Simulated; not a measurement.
## Mg$_{7}$CuO$_{8}$: single-point calculation (part 2 of 2)

Continued. System: Mg$_{7}$CuO$_{8}$ (defect cell, 16 atoms in the cell). Method: DFT, PBE, PAW, plane waves, scalar-relativistic, spin-polarised; cutoff 420 eV, 2×2×2 k-mesh, Fermi–Dirac smearing of 0.01 eV, collinear spins. It belongs to a series of runs on one base structure; here: parallel moments, plain SCF.

Output, continued:
```
  k-point 1 ↑: bands = ["-103.6560", "-65.4847", "-65.3255", "-65.3255", "-65.3229", "-65.3229", "-65.3229", "-65.3229", "-61.0274", "-61.0274", "-61.0274", "-32.2460", "-32.2460", "-32.2440", "-32.1065", "-32.1041", "-32.0929", "-32.0929", "-32.0897", "-32.0897", "-32.0890", "-32.0838", "-32.0828", "-32.0828", "-32.0784", "-32.0784", "-32.0767", "-32.0693", "-32.0669", "-32.0669", "-32.0660", "-32.0660", "-9.0348", "-9.0288", "-8.4178", "-8.4178", "-8.4006", "-8.4006", "-8.2739", "-8.2724", "3.5115", "3.7072", "3.7072", "3.7429", "3.8695", "3.8695", "4.5400", "4.7109", "4.7109", "4.8065", "5.5235", "5.5235", "5.5388", "5.6412", "5.8014", "5.8014", "6.3498", "6.3498", "6.3717", "6.3848", "6.5594", "6.5594", "6.9767", "6.9789", "6.9789", "7.2174", "7.2174", "8.1511", "8.1511", "13.2935", "13.4979", "15.8819", "16.2867", "16.3085", "16.3085", "16.4338", "16.4338", "17.6717", "18.0227", "18.0391", "18.0391", "18.4672", "18.4672", "19.2360", "19.2762"]
  k-point 2 ↑: bands = ["-103.6560", "-65.4847", "-65.3255", "-65.3238", "-65.3238", "-65.3238", "-65.3238", "-65.3221", "-61.0274", "-61.0274", "-61.0274", "-32.2453", "-32.2453", "-32.2440", "-32.1009", "-32.1000", "-32.0947", "-32.0947", "-32.0850", "-32.0850", "-32.0849", "-32.0833", "-32.0820", "-32.0820", "-32.0820", "-32.0816", "-32.0788", "-32.0788", "-32.0694", "-32.0694", "-32.0664", "-32.0655", "-8.9423", "-8.8555", "-8.5676", "-8.5519", "-8.5519", "-8.3872", "-8.2679", "-8.1600", "3.5540", "3.9065", "4.1427", "4.1427", "4.3156", "4.5507", "4.5507", "4.5734", "4.5734", "4.8573", "4.9879", "5.2686", "5.2686", "5.3562", "5.4604", "5.6078", "5.6939", "6.4730", "6.4730", "6.5426", "6.5426", "6.7139", "6.7665", "6.7665", "6.8378", "7.2876", "7.2876", "7.4410", "8.3589", "14.0555", "14.4218", "15.6942", "15.8627", "15.8627", "15.9594", "17.6703", "18.2404", "18.2404", "18.2946", "18.3499", "18.3499", "18.3542", "18.3663", "18.5871", "19.0237"]
  k-point 2 ↓: bands = ["-102.8894", "-65.4835", "-65.3260", "-65.3243", "-65.3243", "-65.3243", "-65.3243", "-65.3225", "-60.2806", "-60.2806", "-60.2806", "-32.2438", "-32.2438", "-32.2424", "-32.1016", "-32.1003", "-32.0953", "-32.0953", "-32.0857", "-32.0857", "-32.0855", "-32.0836", "-32.0826", "-32.0826", "-32.0824", "-32.0823", "-32.0795", "-32.0795", "-32.0699", "-32.0699", "-32.0668", "-32.0662", "-8.8388", "-8.7970", "-8.4590", "-8.4448", "-8.4448", "-8.3894", "-8.1548", "-8.1138", "3.7599", "3.9592", "4.1604", "4.1604", "4.5393", "4.5945", "4.5945", "4.6700", "4.6700", "4.8941", "5.3397", "5.3397", "5.5256", "5.5298", "5.5590", "5.6056", "5.7369", "6.5407", "6.5407", "6.6651", "6.6651", "6.7650", "6.7911", "6.7911", "7.1756", "7.5492", "7.5492", "8.3142", "9.0901", "14.1560", "14.4462", "15.7952", "15.8813", "15.8813", "15.9727", "17.7182", "18.2863", "18.2906", "18.2906", "18.3601", "18.3601", "18.3640", "18.4328", "18.5777", "19.0371"]
```

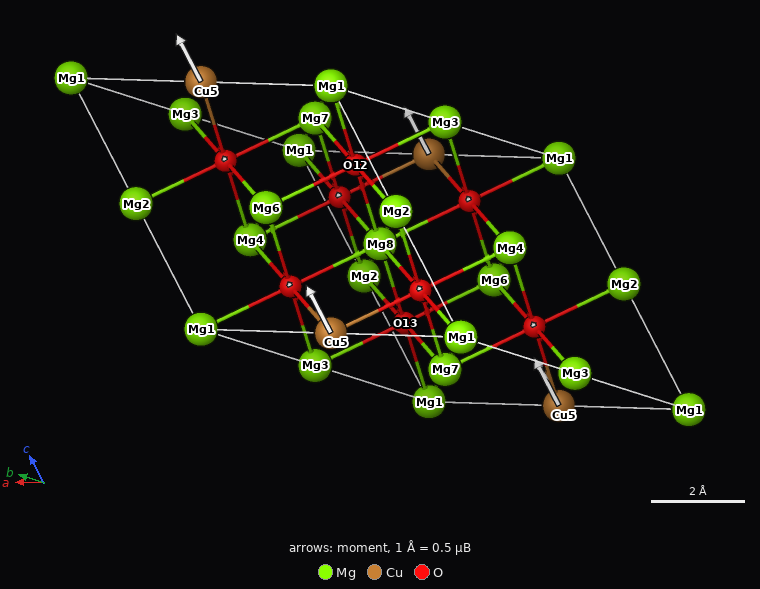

Figure 1. Magnetic moments of the sites as white arrows (ball-and-stick view of the cell of the calculation, seen at an oblique angle; atoms are numbered from 1 in the order of the input); small moments hardly show. The run is collinear, so the axis drawn is arbitrary. Site moments: Cu5 (0.60 μB); O9, O10, O11, O14, O15, O16 (0.07 μB). They are counted near the atoms and needn't add up to the moment of the cell.

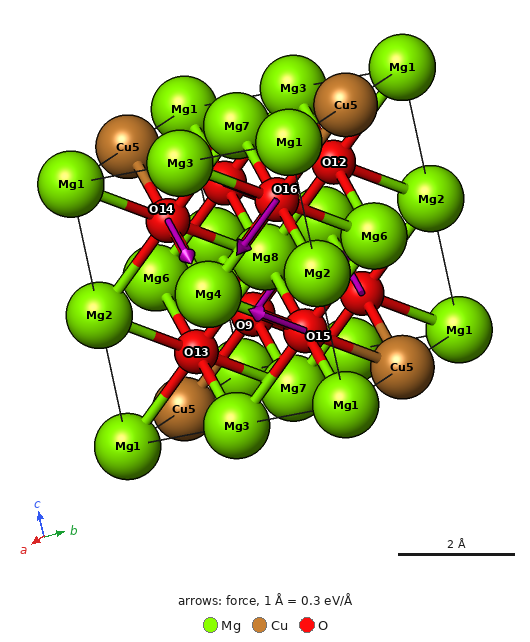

Figure 2. Forces on the atoms as pink arrows (ball-and-stick view of the cell of the calculation, seen slightly off an axis; atoms are numbered from 1 in the order of the input). The largest act on O9, O10, O11, O14, O15, O16 (0.39 eV/Å). 

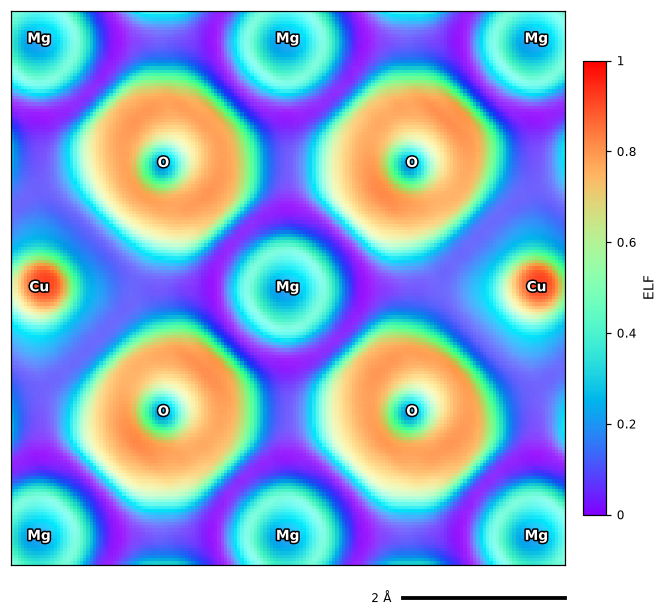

Figure 3. Electron localisation function on the (101) plane of the calculation cell. Mg–O (2.18 Å): the ELF is about 0.35 at the midpoint (no shared pair; the contact is polar). Cu–O (2.18 Å): the ELF is about 0.15 at the midpoint; no shared pair; the contact is polar. The strong features right at Cu lie inside the PAW spheres (semicore, d or f shells) and say nothing about bonding. The fields are those of the smooth PAW valence density.

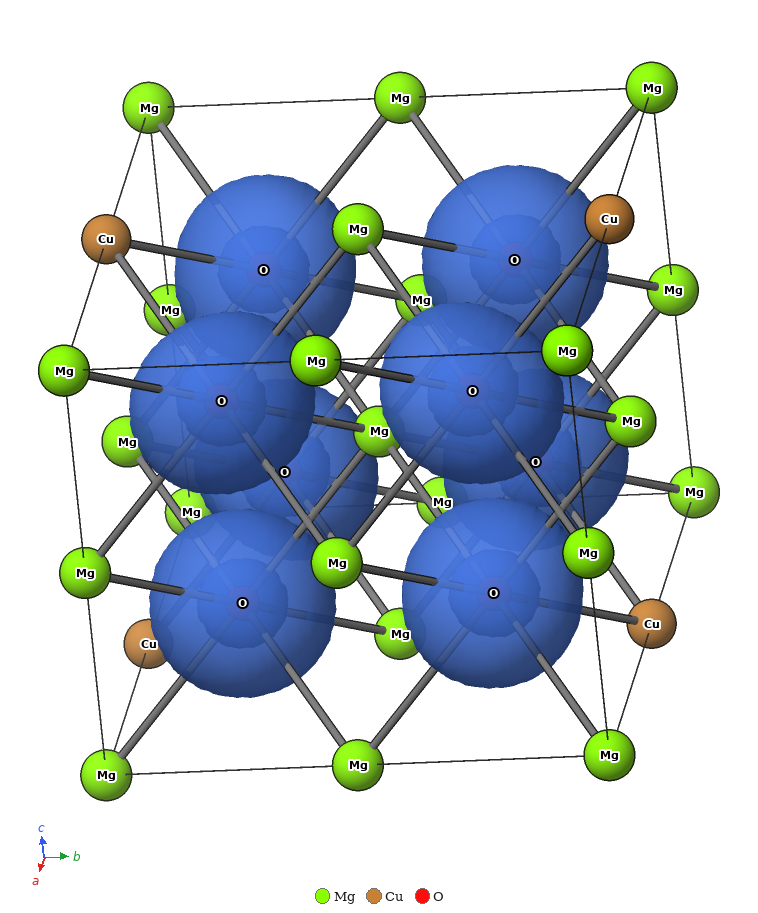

Figure 4. Isosurface of the electron localisation function at 0.75 (blue), seen at an oblique angle. Only the valence region is drawn (cores and ρ < 0.01 e/Å³ removed). Sticks mark near contacts. The outline is the calculation cell. Values along some short contacts: Mg–O (2.18 Å): the ELF is about 0.35 at the midpoint (a polar contact without a shared pair, in a metal). Cu–O (2.18 Å): the ELF is about 0.15 at the midpoint; a polar contact without a shared pair, in a metal.

The run was set up as follows.

The input:
```yaml
crystal:
  lattice:
    - [0.0, 4.3554, 4.3554]
    - [4.3554, 0.0, 4.3554]
    - [4.3554, 4.3554, 0.0]
  atoms:
    - { symbol: Mg, position: [0.0, 0.0, 0.0] }
    - { symbol: Mg, position: [0.0, 0.0, 0.5] }
    - { symbol: Mg, position: [0.0, 0.5, 0.0] }
    - { symbol: Mg, position: [0.0, 0.5, 0.5] }
    - { symbol: Cu, position: [0.5, 0.0, 0.0], spin: 1.0 }
    - { symbol: Mg, position: [0.5, 0.0, 0.5] }
    - { symbol: Mg, position: [0.5, 0.5, 0.0] }
    - { symbol: Mg, position: [0.5, 0.5, 0.5] }
    - { symbol: O, position: [0.25, 0.25, 0.25] }
    - { symbol: O, position: [0.25, 0.25, 0.75] }
    - { symbol: O, position: [0.25, 0.75, 0.25] }
    - { symbol: O, position: [0.25, 0.75, 0.75] }
    - { symbol: O, position: [0.75, 0.25, 0.25] }
    - { symbol: O, position: [0.75, 0.25, 0.75] }
    - { symbol: O, position: [0.75, 0.75, 0.25] }
    - { symbol: O, position: [0.75, 0.75, 0.75] }
magnetization:
  spin_polarized: true
hamiltonian:
  xc: pbe
  pseudopotentials: { kind: paw }
basis:
  ecutwfc: 420
kpoints:
  mp_grid: { grid: [2, 2, 2] }
scf:
  occupations: { method: fermi_dirac, width: 0.01 }
  lower_state_search: "off"
output:
  forces: true
  stress: true
  write_density: true
  write_potential: true
  elf: true
  volumetric_format: npy
```

Run as:
```bash
dft run input.yaml --threads 4 --pin off --max-ram 9216MiB --backend cpu --events-out ev --progress --plain --runs-dir out
```

Key numbers:

| quantity | value |
| --- | --- |
| outcome | converged |
| electrons treated | 137 |
| free energy | −24649.1741 eV |
| Fermi energy | 8.887 eV |
| net moment of the cell | 1.00 μB |
| integrated absolute moment | 1.09 μB |
| pressure | −8.87 GPa |
| largest force (length of the vector) | 0.389 eV/Å |
| hardware | 4 threads of Arm Neoverse V1, 24 GiB of memory available, shared host |
| wall time | 3.4 s (CPU time 12 s) |
| peak memory | 0.55 GiB |

The k-point mesh may be coarse for a cell of this size, so the results may not be converged.
